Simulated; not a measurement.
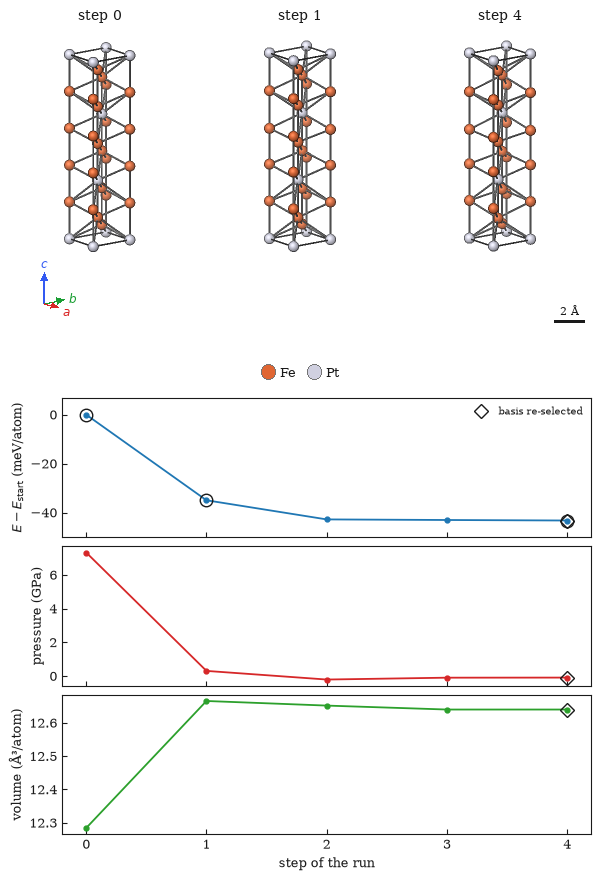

Frames of a relaxation of crystalline Fe$_{4}$Pt (a generated structure, set up in R-3m) (coarse preliminary run), marked on the history of the run. A ball-and-stick model of the conventional cell (3 times the calculation's cell), seen slightly off an axis. Lengths and directions refer to the drawn axes.

Theory: DFT PBE, scalar-relativistic, plane waves, PAW. Set-up: plane-wave cutoff 420 eV; k-point mesh 6 × 6 × 6; occupations gaussian; smearing width 0.1 eV; collinear spin; cell and atoms relaxed; force threshold 0.04 eV/Å; at most 70 steps.

Describe the path.

The energy falls by 43.2 meV per atom in 3 accepted moves (4 points after the start). The largest force component goes from 1.5 to 0.028 eV/Å. Pressure: 7.33 GPa at the start and −0.09 GPa at the end. The SCF was repeated once at an unchanged geometry on a basis and grid sized afresh for the cell, which shifted the energy by 0.2 meV per atom at most. The largest move relative to the cell is that of a Fe atom, 0.12 Å along −c. By element the largest moves are Fe 0.12 Å, Pt 0.04 Å. The drawn cell changes as follows: a = b 4.111 → 4.159 Å (+1.2 %), c 12.588 → 12.655 Å (+0.5 %); the volume changes by +2.9 %. Some distances before and after: Fe–Fe 2.518 → 2.348 Å, Fe–Pt 2.518 → 2.644 Å, Fe–Pt 2.518 → 2.604 Å, Fe–Fe 2.518 → 2.602 Å. The space group (tolerance 0.01 Å) goes from R-3m (No. 166) to R3m (No. 160). Energy changes below include the shifts from bases selected anew. From step 0 to 1: a Fe atom moves most (0.07 Å), volume +3.1 %, energy −35.0 meV per atom. From step 1 to 4: a Fe atom moves most (0.06 Å), volume −0.2 %, energy −8.3 meV per atom.

Cost: the PBE cell relaxation behind this (5 atoms in its input) took 73 s of wall time on 4 threads of Intel Xeon at 2.7 GHz, with a peak memory of 0.59 GiB. Launch command: `dft run input.yaml --threads 4 --pin off --max-ram 8192MiB --backend cpu --events-out ev --progress --plain --runs-dir out`. The host was shared with other jobs. The program was a development build.
